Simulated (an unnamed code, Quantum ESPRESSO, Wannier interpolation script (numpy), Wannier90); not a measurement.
# 1T MoI2 monolayer: Hall conductivities by two programs, part 2 of 3

Aim: run one cell of 1T MoI2 monolayer through two programs and see how far the Hall conductivities agree.

unnamed code, and Quantum ESPRESSO with Wannier90; PBE, plane waves, spinors with spin–orbit coupling; Wannier interpolation.

So far. Step 5 (Topological invariants): The lowest 28 bands and the next ones touch, or come too close for this mesh to tell, so no index of the whole zone is read. Step 6 (Wannier functions): The run wrote the overlaps, projections and energies for the next step.

## Step 7: Berry-phase sums

Level of this step: Wannier interpolation of PBE plane-wave DFT on spinors with spin-orbit coupling, norm-conserving fully relativistic potentials; rigid bands, intrinsic parts; majority spin along the axis (Wannier interpolation script (numpy)).

The Berry curvature peaks sharply where spin–orbit coupling splits states near the Fermi energy, so the sum is repeated on finer meshes, and a temperature smooths the occupation step.

A script picks the subspace from the projections, lowers the spread by a short descent, and takes spin and orbital operators from the orthonormalised projections. Pairs of states closer than 0.02 eV are damped in the spin and orbital sums (the key broadening serves the optics alone). Meshes are rounded to multiples of the Wannier mesh, and the results are averaged over the point group, which imposes its zeros and equalities. The tops of the windows are set anew from the energies on the Wannier mesh. The cell holds 16.4 Å along the normal, vacuum included. Logs give S/cm of that cell; tables and results give the sheet's conductance, and components with a current or field along the normal have no meaning. The axis is that of the majority spin, which the programs print as a positive magnetization.

Contents of berry.in:

```
seed = w
model = projections
fermi_energy = 1.41040
temperature = 100
threads = 4
electrons = 20
moments = -0.000 0.000 1.357  -0.000 0.000 0.021  -0.000 0.000 0.021
meshes = 48 48 1  100 100 1  152 152 1
reduce_mesh = true
outer_window = -13.68 11.30
frozen_window = -13.68 3.82
subspace_iterations = 15
spread_steps = 150
start = atomic
broadening = 0.1
plane = -0.5 -0.5 -0.0  1 0 0  0 1 0
plane_points = 61
node_window = 0.2
node_mesh = 14
tight_binding_limit = true
bands_file = bands.tsv
path = 0 0 0  0.5 0 -0  0.33333333 0.33333333 0  0 0 0
check_window = 1.5
```

The run is started by

```console
$ python berry.py berry.in
```

What it wrote:

```text
Wannier interpolation of Berry-phase quantities

 bands 68, functions 28, k-points 16 (4 4 1), neighbours 8
 states in the outer window: 52 to 59; frozen: 26 to 27
 subspace: Omega_I = 43.5023 A^2 after 15 iterations; least singular value of the projections 3.68e-01; spread descent 150 steps; share on the trial orbitals 0.9812
 total spread 50.7386 A^2
   n      centre (A)                     spread (A^2)
   1    0.0003    0.0000    8.1900     4.3880
   2   -0.0004    0.0000    8.1900     3.8545
   3    0.0006    0.0000    8.1901     1.5216
   4    0.0001    0.0001    8.1906     1.7938
   5   -0.0002    0.0000    8.1900     1.5875
   6   -0.0001    0.0001    8.1901     1.7594
[...]
sums are averaged over 12 operations of the point group (6 with time reversal)
 Fermi level of the model for 20 electrons at 100 K: 1.4162 eV (+6 meV from the typed one)

 bands on the path within 1.5 eV of the Fermi level: miss against the run's own, r.m.s. 24.1 meV, largest 110 meV (715 levels)
 model ready after 2 s

 anomalous Hall conductivity at the Fermi level (S/cm)
   mesh            T = 0: yz          zx          xy    |  T: yz          zx          xy       seconds   points summed
   48   48    1          0.0         0.0       -19.7  |         0.0         0.0       -18.1       0.9      2304
  100  100    1          0.0         0.0       -17.5  |         0.0         0.0       -18.9       0.4      1040
  152  152    1          0.0         0.0       -20.8  |         0.0         0.0       -18.9       0.8      2240
 mesh 48 48 1: spin Hall z:xy x:yz y:zx      -9.3      -1.6      -2.5; orbital    -468.2     -78.9     678.2; Nernst   0.000   0.000   0.051
 mesh 100 100 1: spin Hall z:xy x:yz y:zx      -8.6      -1.6      -2.5; orbital    -468.3     -78.8     676.7; Nernst   0.000   0.000   0.057
 mesh 152 152 1: spin Hall z:xy x:yz y:zx      -8.7      -1.6      -2.5; orbital    -469.1     -78.9     676.2; Nernst   0.000   0.000   0.060
 without the off-diagonal position elements, mesh 100 100 1, at T:         0.0         0.0       -18.6
 largest part removed by the averaging on the shifted mesh 48 48 1 (noise of model and mesh): ahc 0, shc 1, ohc 14

 at the Fermi level, T = 100 K: states below 20.000, density of states 1.073 /eV a cell
 anomalous Nernst conductivity yz zx xy (A/(m K)):     0.000     0.000     0.060
 plasma energies xx yy zz (eV):    1.386    1.386    0.000
 spin moment of the model (muB):    0.000    0.000    1.992
 orbital moment about the atoms (muB):   0.0000   0.0000   0.0528
 spin Hall conductivity ((hbar/e) S/cm); rows current, columns field
   x        -9.5        0.0        0.0
             0.0        9.5       -1.6
             0.0        2.5        0.0
   y         0.0        9.5        1.6
             9.5        0.0        0.0
            -2.5        0.0        0.0
   z         0.0       -8.7        0.0
             8.7        0.0        0.0
             0.0        0.0        0.0
 orbital (atom-centred) Hall conductivity ((hbar/e) S/cm); rows current, columns field
   x      -159.3        0.0        0.0
             0.0      159.3      -78.9
             0.0     -676.2        0.0
   y         0.0      159.3       78.9
           159.3        0.0        0.0
           676.2        0.0        0.0
   z         0.0     -469.1        0.0
           469.1        0.0        0.0
             0.0        0.0        0.0
[...]
curvature map on 61 x 61 points: largest |Omega| x y z (A^2)        0.2        0.2        9.1

 touching points of neighbouring bands within 0.2 eV: 0 found (0 s; the search isn't exhaustive)
    k (fractional)              lower band  E-EF (eV)  Chern number

 done after 6 s
```

The job ended after 6.9 s (4 threads of Arm Neoverse V2, shared host; peak memory 0.14 GiB; 14 s of CPU time).

The model follows the run's bands within 1.5 eV of the Fermi energy to 24 meV r.m.s. and 110 meV at worst, inside the 50 and 400 meV that were set as limits.

On the meshes from coarse to fine the Hall conductance at 100 K reads -0.076, -0.080 and -0.080 e²/h. The value is small.

On the meshes from coarse to fine the spin Hall component z:xy at 100 K reads -0.039, -0.036 and -0.037 (hbar/e) e²/h. The value is small.

T = 100 K, mesh [152, 152, 1]. The anomalous Hall conductivity, xy by shift of the Fermi energy, zero at the neutral filling:

```tsv
shift of the Fermi energy (eV)	anomalous Hall conductivity, xy (e²/h)
-1.4	-0.541
-1.2	0.0300
-1.0	0.025
-0.8	1.63
-0.6	0.214
-0.4	-0.022
-0.2	0.911
0.0	-0.0800
0.2	-0.02
0.4	-0.078
0.6	-1.06
0.8	0.882
1.0	-0.423
1.2	0.462
1.4	0.302
```

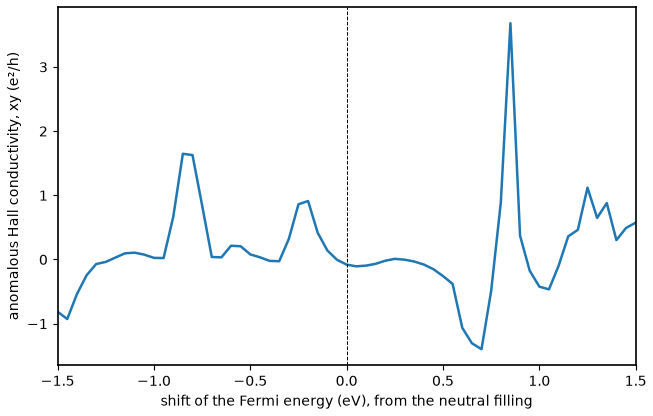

Anomalous Hall conductivity, xy against shift of the Fermi energy.

T = 100 K, mesh [152, 152, 1]. Spin Hall conductivity, z:xy against shift of the Fermi energy, zero at the neutral filling:

```tsv
shift of the Fermi energy (eV)	spin Hall conductivity, z:xy ((hbar/e) e²/h)
-1.4	0.263
-1.2	-0.0170
-1.0	-0.01
-0.8	-0.839
-0.6	0.139
-0.4	-0.002
-0.2	0.417
0.0	-0.0370
0.2	-0.02
0.4	-0.053
0.6	-0.492
0.8	-0.95
1.0	0.233
1.2	-0.566
1.4	-0.0810
```

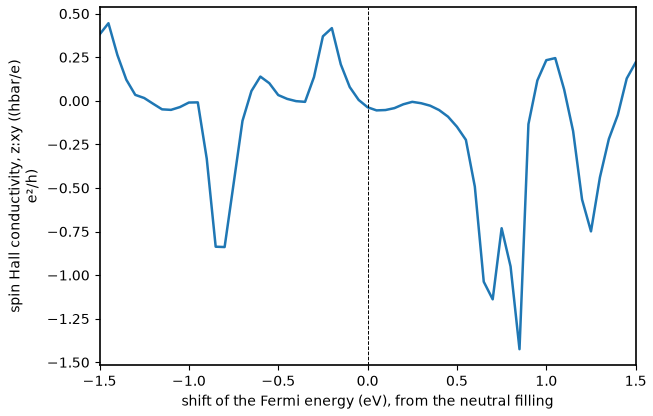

Spin Hall conductivity, z:xy against shift of the Fermi energy.

## Step 8: Self-consistent run, Quantum ESPRESSO

The second program starts from the same cell and the same pattern of moments (typed as fractions of the valence charge, somewhat larger).

Starting order: parallel moments, majority spin along (0.00, 0.00, 1.00).

Contents of scf.in:

```
&control
  calculation = 'scf', prefix = 'w', outdir = './tmp', pseudo_dir = './pseudo'
/
&system
  ibrav = 0, nat = 3, ntyp = 2
  ecutwfc = 68
  occupations = 'smearing', smearing = 'fd', degauss = 0.003675
  nbnd = 39
  noncolin = .true., lspinorb = .true.
  starting_magnetization(1) = 0.214, angle1(1) = 0.0000, angle2(1) = 0.0000
/
&electrons
  conv_thr = 1e-09, mixing_beta = 0.4, mixing_mode = 'plain', electron_maxstep = 100
/
CELL_PARAMETERS angstrom
 4.01107264 0.00000000 -0.00000000
 -2.00553632 3.47369080 0.00000000
 -0.00000000 0.00000000 16.38000000
ATOMIC_SPECIES
 Mo 1.0 Mo.upf
 I 1.0 I.upf
ATOMIC_POSITIONS crystal
 Mo 0.00000000 -0.00000000 0.50000000
 I 0.33333333 0.66666667 0.59808180
 I 0.66666667 0.33333333 0.40191820
K_POINTS automatic
 6 6 1 0 0 0
```

The run is started by

```console
$ OMP_NUM_THREADS=1 mpirun -n 4 pw.x -nk 4 -in scf.in > scf.out
```

What it wrote:

```text
[excerpt: banner, timings and solver notes left out]
Program PWSCF v.7.5 starts
     bravais-lattice index     =            0
     lattice parameter (alat)  =       7.5798  a.u.
     unit-cell volume          =    1540.1470 (a.u.)^3
     number of atoms/cell      =            3
     number of atomic types    =            2
     number of electrons       =        28.00
     number of Kohn-Sham states=           39
[...]
Called by *egterg:
     Called by h_psi:
     General routines
     Parallel routines
=------------------------------------------------------------------------------=
   JOB DONE.
=------------------------------------------------------------------------------=
=------------------------------------------------------------------------------=
   JOB DONE.
=------------------------------------------------------------------------------=
[key lines of the parts left out:]
total magnetization       =     0.00    -0.00     1.99 Bohr mag/cell
!    total energy              =    -192.28135997 Ry
the Fermi energy is     1.4235 ev
convergence has been achieved in  12 iterations
```

Read from the output:

| Property | Result |
| --- | --- |
| Fermi energy | 1.423 eV |
| magnetization | 0, 0, 1.99 μB |
| absolute magnetization | 2.07 μB |

The run ends ferromagnetic, in the typed pattern.

## Step 9: States on the Wannier mesh

This interface needs every point of a uniform mesh, without symmetry, and many empty states for the outer window.

Contents of nscf.in:

```
&control
  calculation = 'nscf', prefix = 'w', outdir = './tmp', pseudo_dir = './pseudo', verbosity = 'low'
/
&system
  ibrav = 0, nat = 3, ntyp = 2
  ecutwfc = 68
  occupations = 'smearing', smearing = 'fd', degauss = 0.003675
  nbnd = 102
  noncolin = .true., lspinorb = .true.
  starting_magnetization(1) = 0.214, angle1(1) = 0.0000, angle2(1) = 0.0000
  nosym = .true., noinv = .true.
/
&electrons
  conv_thr = 1e-09, mixing_beta = 0.4, mixing_mode = 'plain', electron_maxstep = 100, diago_full_acc = .true.
/
CELL_PARAMETERS angstrom
 4.01107264 0.00000000 -0.00000000
 -2.00553632 3.47369080 0.00000000
 -0.00000000 0.00000000 16.38000000
ATOMIC_SPECIES
 Mo 1.0 Mo.upf
 I 1.0 I.upf
ATOMIC_POSITIONS crystal
 Mo 0.00000000 -0.00000000 0.50000000
 I 0.33333333 0.66666667 0.59808180
 I 0.66666667 0.33333333 0.40191820
K_POINTS crystal
16
 0.0000000000 0.0000000000 0.0000000000 0.06250000
 0.0000000000 0.2500000000 0.0000000000 0.06250000
 0.0000000000 0.5000000000 0.0000000000 0.06250000
 ... (the rest of the uniform mesh)
```

The run is started by

```console
$ OMP_NUM_THREADS=1 mpirun -n 4 pw.x -nk 4 -in nscf.in > nscf.out
```

What it wrote:

```text
[excerpt: banner, timings and solver notes left out]
[banner, memory and clock lines left out]
     bravais-lattice index     =            0
     lattice parameter (alat)  =       7.5798  a.u.
     unit-cell volume          =    1540.1470 (a.u.)^3
     number of atoms/cell      =            3
     number of atomic types    =            2
     number of electrons       =        28.00
     number of Kohn-Sham states=          102
     kinetic-energy cutoff     =      68.0000  Ry
     charge density cutoff     =     272.0000  Ry
[...]
11.1673  11.2418  11.2528  11.2953  11.6262  11.7085  12.0136  12.1486
    13.3681  13.4522  13.7469  13.8308  13.8738  13.9276  14.0975  14.2405
    14.4566  14.5914  14.7723  14.8963  15.0635  15.1756  15.2544  15.4115
    15.7868  15.8843  15.9322  15.9681  16.1862  16.3187  16.9806  17.0025
    17.1275  17.1394  17.3224  17.4207  18.5801  18.7010
     the Fermi energy is     1.5201 ev
     (compare with:     1.4235 eV, computed in scf)
     XML data file, pseudopotentials, collected wavefunctions
```

## Step 10: Overlaps, projections and spin matrices

Overlaps between neighbouring points give spreads and the position operator; the spin matrices serve the spin current.

Contents of pw2wan.in:

```
&inputpp
  outdir = './tmp', prefix = 'w', seedname = 'w'
  write_mmn = .true., write_amn = .true., write_spn = .true., spn_formatted = .true.
/
```

The run is started by

```console
$ OMP_NUM_THREADS=1 mpirun -n 4 pw2wannier90.x -in pw2wan.in > pw2wannier90.out
```

What it wrote:

```text
[excerpt: banner, timings and solver notes left out]
[banner, memory and clock lines left out]
     Reading nscf_save data
     ./tmp/w.save/
     IMPORTANT: XC functional enforced from input :
     Exchange-correlation= PBE
                           (   1   4   3   4   0   0   0)
     Any further DFT definition will be discarded
     Please, verify this is what you really want
     Reading collected, re-writing distributed wavefunctions
      Spin CASE ( non-collinear )
  Wannier mode is: standalone
  -----------------
  *** Reading nnkp
  -----------------
[...]
0.000000    0.000000    2.041848  2  1  1    1.000000
[... cut ...]
  *** Compute  A projections
  Number of local k points =       16
  AMN calculated
  ---------------
  *** Compute  M
  ---------------
  Number of local k points =       16
  MMN calculated
  ------------------
  *** Compute  Spin
  ------------------
  Number of local k points =       16
  SPIN calculated
  *** Orbital terms are not computed
  *** SHC terms are not computed
  ----------------
  *** Write bands
  ----------------
  *** Plot info is not printed
  *** Parity info is not printed
  ------------
  *** Stop pp
  ------------
     Internal routines:
     Internal routines:
```

## Step 11: Wannier90

The subspace is chosen for smoothness across the zone with the frozen states kept; with no localisation steps the functions are the projections of the trial orbitals on that subspace.

Contents of w.win:

```
num_wann = 28
num_bands = 94
exclude_bands = 1-8
dis_win_max = 17.13
dis_froz_max = 3.81
dis_num_iter = 40
dis_conv_tol = 1e-7
dis_mix_ratio = 0.8
num_iter = 0
conv_tol = 1e-6
conv_window = 4
num_print_cycles = 50
guiding_centres = true
spinors = true
spn_formatted = true
write_u_matrices = true
begin projections
f=0.000000,-0.000000,0.500000:s;d
f=0.333333,0.666667,0.598082:s;p
f=0.666667,0.333333,0.401918:s;p
end projections
begin unit_cell_cart
ang
 4.01107264 0.00000000 -0.00000000
 -2.00553632 3.47369080 0.00000000
 -0.00000000 0.00000000 16.38000000
end unit_cell_cart
begin atoms_frac
Mo 0.00000000 -0.00000000 0.50000000
I 0.33333333 0.66666667 0.59808180
I 0.66666667 0.33333333 0.40191820
end atoms_frac
mp_grid = 4 4 1
begin kpoints
 0.0000000000 0.0000000000 0.0000000000
 0.0000000000 0.2500000000 0.0000000000
 0.0000000000 0.5000000000 0.0000000000
 ... (the rest of the uniform mesh)
end kpoints
```

The run is started by

```console
$ OMP_NUM_THREADS=1 mpirun -n 4 wannier90.x w > wannier90.out
```

What it wrote:

```text
[excerpt: banners, tables of k-points and intermediate centres left out]
                                    SYSTEM
                                    ------
                              Lattice Vectors (Ang)
                    a_1     4.011073   0.000000  -0.000000
                    a_2    -2.005536   3.473691   0.000000
                    a_3    -0.000000   0.000000  16.380000
                   Unit Cell Volume:     228.22624  (Ang^3)
                        Reciprocal-Space Vectors (Ang^-1)
                    b_1     1.566460   0.904396   0.000000
[...]
 All done: wannier90 exiting
```

Wannier90's subspace iteration was stopped at its cap, which is common practice; the check of the interpolation is the first test of the model.

This step gave:

```yaml
gauge_invariant_spread: 41.54 Å²
diagonal_spread: 0.03135 Å²
off_diagonal_spread: 11.98 Å²
total_spread: 53.55 Å²
```

Interpolated by postw90 (geninterp) along a path through the zone, the model misses the run's bands near the Fermi energy by 27 meV r.m.s. (110 meV at most).

[end of part 2 of 3]

[Logs and program files are shortened in this print: banners, set-up blocks, solver, clock and traceback lines can be left out without a mark of their own.]

[Logs are printed without paths, hosts, clocks, repeated set-up lines and the standing remarks that a program may print on its own settings, such as how far it seeks lower states.]

[Hosts, paths, dates, database ids (printed as entryN), source tags and the programs' standing remarks are cut or masked in the printed files.]

[Where a cell is said to come from a database of computed structures, the database is the Materials Project.]

[Lattice constants of own cells that a recipe calls measured were typed without a cited source.]
